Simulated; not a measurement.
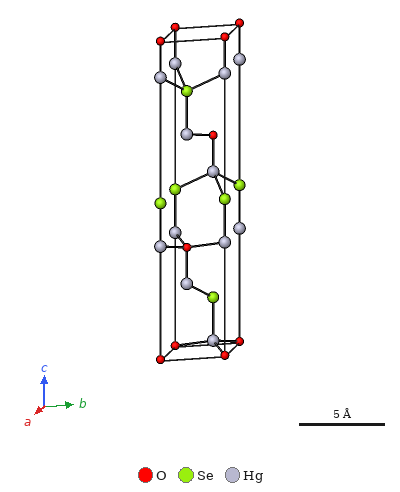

**Figure 1.** The structure (ball-and-stick view of the cell 3 times as large as that of the calculation, set on its symmetry axes, seen slightly off an axis).

## Single-point calculation of Hg2SeO

System: Hg2SeO (4 atoms in the cell).
Method: DFT, PBE, plane waves, PAW, no spin polarisation.

The structure was built on a prototype by a generator; it need not be a known phase. The geometry comes from this level: r2SCAN (a point of a series of strains). It belongs to a series of runs on one base structure; here: uniaxial_z strain -5.1%. Figures and captions count atoms from 1; the log counts them from 0 in places.

**Output**
```
basis.fft_grid_basis auto: the FFT boxes are laid along the combinations [[1, -1, 0], [0, 1, 0], [0, -1, 1]] of the cell's own vectors, 3.971, 6.798 and 3.971 Å long. The dense box has 27×48×27 points. Along the cell's own vectors, as sized, it would have 48×48×48, 3.16 times as many. Of the 6 symmetry operations that the crystal satisfies within crystal.symmetry.tolerance (time reversal apart; of a slab, those that keep its plane) the dense box along the cell's own vectors carries 6, and the one as laid loses 4 of those. basis.fft_grid_basis: typed keeps the cell's own vectors: state it where this run's energies or levels are differenced outside the engine with another run's, or held beside a run that keeps those vectors. Those combinations have planes normal to reciprocal vector 3, as the cell's own vectors have. Each planar average written beside output.write_density, output.write_potential has a row for each plane of the box: 27. The volumetric files lie along those combinations, not along the cell's own vectors: a cube or XSF file states them, and fields.json those of NumPy files.
scf.n_extra_bands = 5 over 31 filled bands (N_el = 62.0): the run solves 36 bands
Engine: dft, aarch64-unknown-linux-gnu
Pseudopotentials: kind: paw
Pseudopotential: O, paw, valence charge 6, recommended cutoff 420 eV (normal), O.paw
Pseudopotential: Se, paw, valence charge 16, recommended cutoff 420 eV (normal), Se.paw
Pseudopotential: Hg, paw, valence charge 20, recommended cutoff 420 eV (normal), Hg.paw
Functional definition: PBE
  parameter kappa = 0.804
  parameter beta = 0.06672455060314922
  exchange = pbe_x(kappa = kappa, mu = beta*pi^2/3)
  correlation = pbe_c(beta = beta)
Crystal: 4 atoms, lattice volume = 87.397 Å³
Basis set: ecut = 420 eV, 1719 PW (Γ), FFT grids on a1−a2, a2, −a2+a3, exchange–correlation on 54×96×54 points (8 copies of the dense FFT grid, shifted against one another)
Bands: 36, of which v1, the nominal top of the filled ones, is band 31 counted from 1 (30 counted from 0)
Symmetry: 6 space group operations
Space group: R3m (ITA 160), of the structure as read, at distance tolerance 4.4e-5 Å
k-points: 65 of 512 (time reversal used)
Non-local potential: O, projectors of the file, l = 0: 2, l = 1: 2, l = 2: 1
Non-local potential: Se, projectors of the file, l = 0: 2, l = 1: 2, l = 2: 3, l = 3: 1
Non-local potential: Hg, projectors of the file, l = 0: 3, l = 1: 2, l = 2: 2, l = 3: 1
PAW form: soft (Blöchl's): semilocal exchange-correlation on the pseudo side does not see the compensation charge
PAW one-centre angular grid: O, 110 points (default); XC on 64 Gauss nodes
PAW one-centre angular grid: Se, 590 points (default); XC on 64 Gauss nodes
PAW one-centre angular grid: Hg, 590 points (default); XC on 64 Gauss nodes
Initial density: superposition of atomic densities (neutral atoms: chi_scale 0, normalization atom), corrected by the library's trained network
Initial wavefunctions: pseudopotential atomic-orbital guess
Functional: x = pbe(κ = 0.804, μ = 0.2195149727645171), c = pbe(β = 0.06672455060314922)
SCF iter   1: F=—  HF=-33661.180725 eV  |F-HF|=—  |Δ(HF+E_count)|=         —  Δρ=2.59e-3  dr2=6.61e-3  ethr=1.77e-3  ⟨swp⟩=6.1  Hψ=8787  notcnv=0
preconditioner: auto → LDOS  [insulator: Δε(μ)=0.058 eV  Ē_g=10.606 eV  σ=0.020 eV  W_gap=0.62  n_scr=28 (ndim 8)  ℏωp=23.8 eV  f_vac=0.132  D(μ)=0.95/eV (n_scr^D=2)  ε∞_Penn≈6.0  β→1.0]
SCF iter   2: F=—  HF=-33661.183619 eV  |F-HF|=—  |Δ(HF+E_count)|=   2.89e-3  Δρ=1.86e-3  dr2=5.90e-3  ethr=1.07e-5  ⟨swp⟩=2.7  Hψ=4484  notcnv=0  defer=48
SCF iter   3: F=—  HF=-33661.182325 eV  |F-HF|=—  |Δ(HF+E_count)|=   1.29e-3  Δρ=5.81e-4  dr2=6.28e-4  ethr=9.51e-6  ⟨swp⟩=2.0  Hψ=3610  notcnv=0  defer=48
SCF iter   4: F=—  HF=-33661.182176 eV  |F-HF|=—  |Δ(HF+E_count)|=   1.49e-4  Δρ=1.36e-4  dr2=2.04e-5  ethr=1.01e-6  ⟨swp⟩=2.0  Hψ=3323  notcnv=0  defer=48
SCF iter   5: F=—  HF=-33661.182151 eV  |F-HF|=—  |Δ(HF+E_count)|=   2.50e-5  Δρ=3.08e-5  dr2=1.01e-6  ethr=3.29e-8  ⟨swp⟩=2.0  Hψ=3339  notcnv=0  defer=48
SCF iter   6: F=-33661.182151 eV  HF=-33661.182151 eV  |F-HF|=1.29e-8  |Δ(HF+E_count)|=   4.16e-8  Δρ=1.04e-5  dr2=6.14e-8  ethr=1.61e-10  ⟨swp⟩=9.8  Hψ=16731  notcnv=0
SCF 1 converged in 6 iterations: F = -33661.182151 eV  dr2 = 6.14e-8
  greatest PAW one-centre occupation: 1.000 electrons in one spin orbital (limit 2), on the Hg atom at site 3 (counted from 0), in its partial waves of l = 0
NSCF: frozen V_eff on 9 k-points
SCF converged after 6 iterations
Free energy (F): -33661.182151 eV
Harris-Foulkes:  -33661.182151 eV  (|F-HF|=1.29e-8)
Internal energy: -33661.180889 eV  (E = F + TS)
E sigma→0 (E₀):  -33661.181520 eV
Entropy (-TS):   -0.001262 eV (-0.315 meV/atom)
Fermi energy:    10.068596 eV
--- Per-component energies (eV) ---
  E_band       = -1281.858400
  E_kinetic    = 1498.690123
  E_local      = -8772.521402  (includes V_loc(G=0)·N_el)
  E_nonlocal   = -399.789249
  E_hartree    = 3901.737797
  E_xc         = -617.504725
  E_vxc        = -715.193768  (∫ρ·V_xc dr)
  E_paw        = -21957.235423  (= ΣΔE_a)
  E_vpaw       = -696.522207  (= ΣTr[D̂ρ^β])
  E_aug_tail   = 0.003628  (compensation charges beyond the density's cutoff)
  E_ewald      = -7314.561638
  E_smearing   = -0.001262  (= −TS)
  E_closure    = 0.000000  (closes the sum)
  Σ components = -33661.182151   (vs F -33661.182151, Δ=0.00e0)
--- Forces (eV/Å), atoms counted from 1 ---
  atom   1  O      0.00000000    -0.00000000    -0.10044705
  atom   2  Se    -0.00000000     0.00000000     0.04467152
  atom   3  Hg     0.00000000    -0.00000000    -0.03155193
  atom   4  Hg     0.00000000     0.00000000     0.08743530
  max |Σ_I F_I| component: 1.08e-4 eV/Å
--- Stress (GPa, compression-positive) ---
        5.763983       0.000000       0.000000
        0.000000       5.763983       0.000000
        0.000000       0.000000       7.928389
  P = ⅓ Tr σ = 6.4855 GPa (64.855 kbar)
--- Band table (eV; the first three rows and the last of 65) ---
  k-point 0: bands = ["-104.2857", "-103.9501", "-52.7841", "-52.7841", "-52.7354", "-52.5127", "-52.4069", "-52.4069", "-37.4092", "-37.3945", "-37.3945", "-37.3526", "-37.3526", "-7.7537", "-3.4031", "2.8454", "2.8454", "2.9205", "3.1766", "3.1766", "3.8595", "3.8595", "4.1195", "4.1449", "4.1449", "4.4363", "7.8693", "8.6223", "8.6223", "9.3581", "10.1912", "10.1912", "12.5736", "16.5202", "17.1817", "17.1817"]
  k-point 1: bands = ["-104.2857", "-103.9501", "-52.7843", "-52.7841", "-52.7353", "-52.5127", "-52.4071", "-52.4070", "-37.4092", "-37.3945", "-37.3945", "-37.3526", "-37.3525", "-7.7330", "-3.3359", "2.8271", "2.8857", "2.9577", "3.1833", "3.2487", "3.8032", "3.8660", "3.9714", "4.1324", "4.1734", "4.7331", "7.5237", "8.4875", "8.5579", "9.2190", "9.9795", "10.0103", "13.1731", "16.1892", "16.7493", "17.3118"]
  k-point 2: bands = ["-104.2857", "-103.9501", "-52.7847", "-52.7843", "-52.7353", "-52.5126", "-52.4076", "-52.4071", "-37.4092", "-37.3946", "-37.3945", "-37.3526", "-37.3524", "-7.6833", "-3.1676", "2.8103", "2.9808", "3.0603", "3.1946", "3.4315", "3.7372", "3.8923", "3.8930", "4.1088", "4.2405", "5.1121", "6.9273", "7.6523", "8.1517", "8.9559", "9.5943", "10.4899", "13.5829", "15.3803", "16.3250", "17.3557"]
  k-point 64: bands = ["-104.2857", "-103.9501", "-52.7841", "-52.7841", "-52.7354", "-52.5127", "-52.4069", "-52.4069", "-37.4092", "-37.3945", "-37.3945", "-37.3526", "-37.3526", "-7.7476", "-3.3981", "2.7450", "2.9111", "2.9111", "3.1734", "3.1734", "3.2444", "3.8348", "3.8348", "4.0639", "4.0639", "6.3174", "7.0456", "8.7396", "8.7396", "10.1178", "10.1178", "10.4220", "11.6110", "14.9413", "17.2460", "17.2460"]
```

**File bands.tsv**
```
# k_distance	band_0	band_1	band_2	band_3	band_4	band_5	band_6	band_7	band_8	band_9	band_10	band_11	band_12	band_13	band_14	band_15	band_16	band_17	band_18	band_19	band_20	band_21	band_22	band_23	band_24	band_25	band_26	band_27	band_28	band_29	band_30	band_31	band_32	band_33	band_34	band_35
# fermi_ev = 10.068596
# lock_threshold_ev = 1e-6
# [0, 0, 0] at k_distance = 0.000000
# [-0.5, -0.5, -0.5] at k_distance = 0.490932
# [-0.5, -0.185942912, -0.814057088] at k_distance = 1.484735
# [-0.185942912, 0.185942912, -0.5] at k_distance = 1.828653
# [0, 0, -0.5] at k_distance = 2.417051
# [0, 0.342971456, -0.342971456] at k_distance = 2.984454
# [-0.342971456, 0, -0.657028544] at k_distance = 3.315978
# [-0.5, 0, -0.5] at k_distance = 3.812879
# [-0.087891, -0.087891, 0.068359] at k_distance = 4.936289
# levels_relative_to = fermi_ev
# free_energy_ev = -33661.182151
# largest_residual_norms_ev = 7.787e-4 6.852e-4 1.130e-3 1.159e-3 1.249e-3 1.314e-3 1.147e-3 1.038e-3 3.634e-4 4.055e-4 3.562e-4 3.776e-4 4.586e-4 2.763e-4 3.059e-4 4.562e-4 4.376e-4 3.676e-4 4.226e-4 3.791e-4 4.078e-4 3.317e-4 4.110e-4 3.799e-4 5.004e-4 7.807e-4 1.196e-3 1.108e-3 1.242e-3 1.171e-3 1.005e-3 1.122e-3 7.686e-4 1.147e-3 1.050e-3 1.503e-3
0.000000	-114.354258	-114.018676	-62.852671	-62.852671	-62.803955	-62.581262	-62.475514	-62.475514	-47.477841	-47.463119	-47.463119	-47.421156	-47.421156	-17.822262	-13.471733	-7.223201	-7.223201	-7.148143	-6.892018	-6.892018	-6.209068	-6.209068	-5.949098	-5.923654	-5.923654	-5.632330	-2.199304	-1.446256	-1.446256	-0.710512	0.122624	0.122624	2.504996	6.451651	7.113151	7.113151
0.490932	-114.354258	-114.018676	-62.852675	-62.852675	-62.803953	-62.581266	-62.475519	-62.475519	-47.477840	-47.463120	-47.463120	-47.421157	-47.421157	-17.816183	-13.466734	-7.323548	-7.157516	-7.157516	-6.895200	-6.895200	-6.824165	-6.233825	-6.233825	-6.004709	-6.004709	-3.751207	-3.023038	-1.328955	-1.328955	0.049167	0.049167	0.353355	1.542354	4.872721	7.177433	7.177433
1.484735	-114.354242	-114.018664	-62.853665	-62.853498	-62.803808	-62.581172	-62.476556	-62.476326	-47.477701	-47.463238	-47.463097	-47.421061	-47.420994	-17.666097	-12.925936	-7.158924	-6.873869	-6.806207	-6.762168	-6.457291	-6.195990	-6.115208	-5.937769	-5.707694	-5.449459	-5.071350	-4.960749	-3.204653	-2.455521	-2.177417	-1.345012	2.549266	2.968480	4.534074	5.966858	6.608834
1.828653	-114.354242	-114.018664	-62.853665	-62.853498	-62.803808	-62.581172	-62.476556	-62.476326	-47.477701	-47.463238	-47.463097	-47.421061	-47.420994	-17.666097	-12.925936	-7.158924	-6.873869	-6.806207	-6.762168	-6.457291	-6.195990	-6.115208	-5.937769	-5.707694	-5.449459	-5.071350	-4.960749	-3.204653	-2.455521	-2.177417	-1.345012	2.549266	2.968480	4.534074	5.966858	6.608834
2.417051	-114.354244	-114.018666	-62.853949	-62.853019	-62.803825	-62.581184	-62.476822	-62.475860	-47.477716	-47.463238	-47.463087	-47.421183	-47.420899	-17.681978	-12.982995	-7.142395	-6.976860	-6.965680	-6.762909	-6.362901	-6.257135	-6.143742	-6.032691	-5.915485	-5.653836	-5.231736	-4.048442	-2.486903	-2.437610	-2.392487	-1.030905	2.039556	2.868175	4.386999	5.440927	7.086604
2.984454	-114.354242	-114.018664	-62.853644	-62.853528	-62.803805	-62.581168	-62.476543	-62.476347	-47.477699	-47.463239	-47.463097	-47.421056	-47.420998	-17.665537	-12.923702	-7.152812	-6.868382	-6.830471	-6.744324	-6.440672	-6.192273	-6.112306	-5.942242	-5.750062	-5.441688	-5.077356	-4.901373	-3.253360	-2.469672	-2.192457	-1.360337	2.545326	3.067454	4.453997	5.984993	6.750473
3.315978	-114.354242	-114.018664	-62.853644	-62.853528	-62.803805	-62.581168	-62.476543	-62.476347	-47.477699	-47.463239	-47.463097	-47.421056	-47.420998	-17.665537	-12.923702	-7.152812	-6.868382	-6.830471	-6.744324	-6.440672	-6.192273	-6.112306	-5.942242	-5.750062	-5.441688	-5.077356	-4.901373	-3.253360	-2.469672	-2.192457	-1.360337	2.545326	3.067454	4.453997	5.984993	6.750473
3.812879	-114.354244	-114.018666	-62.853945	-62.853020	-62.803822	-62.581179	-62.476817	-62.475861	-47.477714	-47.463237	-47.463088	-47.421183	-47.420898	-17.681780	-12.984047	-7.218079	-7.059305	-6.949975	-6.560617	-6.301633	-6.106437	-6.061999	-5.963890	-5.886431	-5.848236	-5.397570	-4.640760	-2.703285	-2.471103	-1.048235	-0.855167	1.090914	3.207749	3.568631	5.395003	7.703366
4.936289	-114.354255	-114.018674	-62.852957	-62.852751	-62.803927	-62.581246	-62.475806	-62.475593	-47.477813	-47.463146	-47.463112	-47.421162	-47.421100	-17.791012	-13.369195	-7.229959	-7.171474	-7.099022	-6.884344	-6.778066	-6.311313	-6.200031	-6.109385	-5.926732	-5.855494	-5.271660	-2.703766	-1.687092	-1.655033	-0.826759	-0.123336	-0.115846	3.288679	5.768323	6.762702	7.343296
```

**File rho_z.tsv**
```
# z_ang	rho[e/angstrom^3]
# format = dft-planar-average/11
# lattice	1.985583826	1.146377356	6.399241146
# lattice	-1.985583826	1.146377356	6.399241146
# lattice	0.000000000	-2.292754713	6.399241146
# sites	4
# site	8	0.000000000	0.000000000	-0.088767495
# site	34	0.000000000	-0.000000000	9.686283894
# site	80	0.000000000	-0.000000000	12.294006765
# site	80	0.000000000	-0.000000000	2.105631133
0.000000	7.701688e-1
0.251762	8.642832e-1
0.503524	9.066292e-1
0.755286	8.872186e-1
1.007048	8.121815e-1
1.258810	7.003396e-1
1.510572	5.747142e-1
1.762334	4.575248e-1
2.014096	3.726207e-1
2.265858	3.439352e-1
2.517620	3.967303e-1
2.769382	5.538548e-1
3.021144	8.018279e-1
3.272906	1.054420e0
3.524668	1.194157e0
3.776430	1.184186e0
4.028192	1.091481e0
4.279954	9.862642e-1
4.531716	8.815519e-1
4.783478	7.651349e-1
5.035240	6.378021e-1
5.287002	5.165480e-1
5.538764	4.247486e-1
5.790526	3.878962e-1
6.042288	4.224913e-1
6.294050	5.191604e-1
6.545812	6.461488e-1
```

**File v_z.tsv**
```
# z_ang	v_es[eV]	v_tot[eV]
# format = dft-planar-average/11
# xc	pbe
# density_cutoff_ev	1680
# datasets	O=:simpson_from_first_knot:soft	Se=:simpson_from_first_knot:soft	Hg=:simpson_from_first_knot:soft
# lattice	1.985583826	1.146377356	6.399241146
# lattice	-1.985583826	1.146377356	6.399241146
# lattice	0.000000000	-2.292754713	6.399241146
# sites	4
# site	8	0.000000000	0.000000000	-0.088767495
# site	34	0.000000000	-0.000000000	9.686283894
# site	80	0.000000000	-0.000000000	12.294006765
# site	80	0.000000000	-0.000000000	2.105631133
0.000000	6.285607e0	-3.661971e0
0.251762	6.141332e0	-3.853050e0
0.503524	6.300084e0	-3.665467e0
0.755286	6.680404e0	-3.176755e0
1.007048	7.199360e0	-2.484484e0
1.258810	7.746318e0	-1.733936e0
1.510572	8.027132e0	-1.266509e0
1.762334	8.068640e0	-1.090990e0
2.014096	8.134692e0	-9.603700e-1
2.265858	8.258402e0	-8.650292e-1
2.517620	8.242327e0	-1.028999e0
2.769382	7.867164e0	-1.657197e0
3.021144	7.205968e0	-2.621285e0
3.272906	6.500809e0	-3.618357e0
3.524668	5.916301e0	-4.427932e0
3.776430	5.518354e0	-4.946312e0
4.028192	5.328085e0	-5.148553e0
4.279954	5.351334e0	-5.051801e0
4.531716	5.612176e0	-4.662514e0
4.783478	6.152317e0	-3.957834e0
5.035240	6.952118e0	-2.971002e0
5.287002	7.832759e0	-1.917773e0
5.538764	8.349452e0	-1.296032e0
5.790526	8.353722e0	-1.272160e0
6.042288	8.016769e0	-1.649261e0
6.294050	7.419184e0	-2.325832e0
6.545812	6.756867e0	-3.093384e0
```

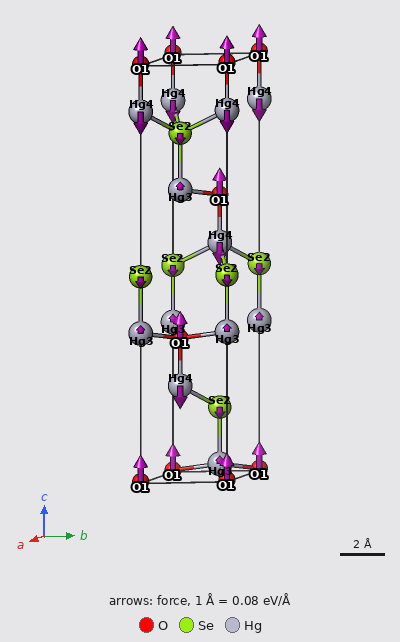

**Figure 2.** Forces on the atoms as pink arrows (ball-and-stick view of the cell 3 times as large as that of the calculation, set on its symmetry axes, seen slightly off an axis; atoms are numbered from 1 in the order of the input). The largest act on O1 (0.10 eV/Å); Hg4 (0.09 eV/Å); Se2 (0.04 eV/Å); Hg3 (0.03 eV/Å). The geometry is not a stationary point of this energy.

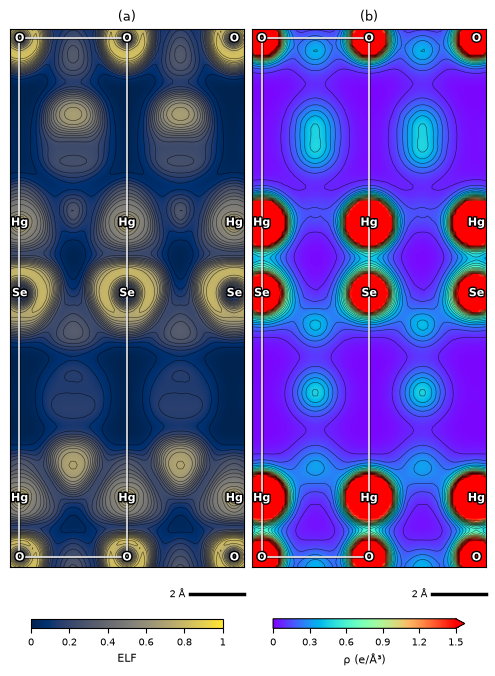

**Figure 3.** (a) electron localisation function; (b) valence charge density (pseudo) on the (100) plane of the conventional cell. The section cuts through O, Se and Hg sites. Hg–O (2.19 Å): ρ at the midpoint is about 0.61 e/Å³; the ELF peaks at about 0.80 in the valence shell of O, 0.6 Å from its nucleus, and drops to about 0.15 between the two atoms. Hg–Se (2.61 Å): the density is about 0.44 e/Å³ at the midpoint; the ELF peaks at about 0.80 in the valence shell of Se, 0.8 Å from its nucleus, and drops to about 0.20 between the two atoms. Away from the nuclei the density in this plane falls to 0.01 e/Å³ at its lowest. The strong features right at Hg lie inside the PAW spheres (semicore, d or f shells) and say nothing about bonding. In a PAW calculation such maps are meaningful between the atoms, not at the nuclei.

This output came from the following input.

**The input**
```yaml
crystal:
  lattice:
    - [1.9855838259, 1.1463773564, 6.3992411463]
    - [-1.9855838259, 1.1463773564, 6.3992411463]
    - [0.0, -2.2927547128, 6.3992411463]
  atoms:
    - { symbol: O, position: [-0.0046238553, -0.0046238553, -0.0046238553] }
    - { symbol: Se, position: [0.5045537782, 0.5045537782, 0.5045537782] }
    - { symbol: Hg, position: [0.6403887838, 0.6403887838, 0.6403887838] }
    - { symbol: Hg, position: [0.1096812932, 0.1096812932, 0.1096812932] }
kpoints:
  mp_grid: { grid: [8, 8, 8] }
  band_path:
    path:
      - [0.0, 0.0, 0.0]
      - [-0.5, -0.5, -0.5]
      - [-0.5, -0.185942912, -0.814057088]
      - [-0.185942912, 0.185942912, -0.5]
      - [0.0, 0.0, -0.5]
      - [0.0, 0.342971456, -0.342971456]
      - [-0.342971456, 0.0, -0.657028544]
      - [-0.5, 0.0, -0.5]
      - [-0.087891, -0.087891, 0.068359]
    npoints: 1
hamiltonian:
  xc: pbe
scf:
  occupations: { method: fermi_dirac, width: 0.02 }
  n_extra_bands: 5
output:
  forces: true
  stress: true
  eigenvalues: true
  write_density: true
  write_potential: true
  elf: true
  volumetric_format: npy
```

Launched with:
```bash
dft run input.yaml --threads 4 --pin off --max-ram 3686MiB --backend cpu --events-out ev --progress --plain --runs-dir out
```

**Summary**

| quantity | value |
| --- | --- |
| outcome | converged |
| space group (tolerance 0.01 Å) | R3m (160) |
| electrons treated | 62 |
| free energy | −33661.1822 eV |
| Fermi energy | 10.069 eV |
| band gap | none (metallic) |
| pressure | 6.49 GPa |
| largest force (length of the vector) | 0.100 eV/Å |
| hardware | 4 threads of Arm Neoverse N1, 16 GiB of memory available, shared host |
| wall time | 11 s (CPU time 41 s) |
| peak memory | 0.47 GiB |

**Remarks**

Spin–orbit coupling is left out, which matters for Hg. The cell is under a pressure of 6.5 GPa at this level, so it is not at its equilibrium volume.
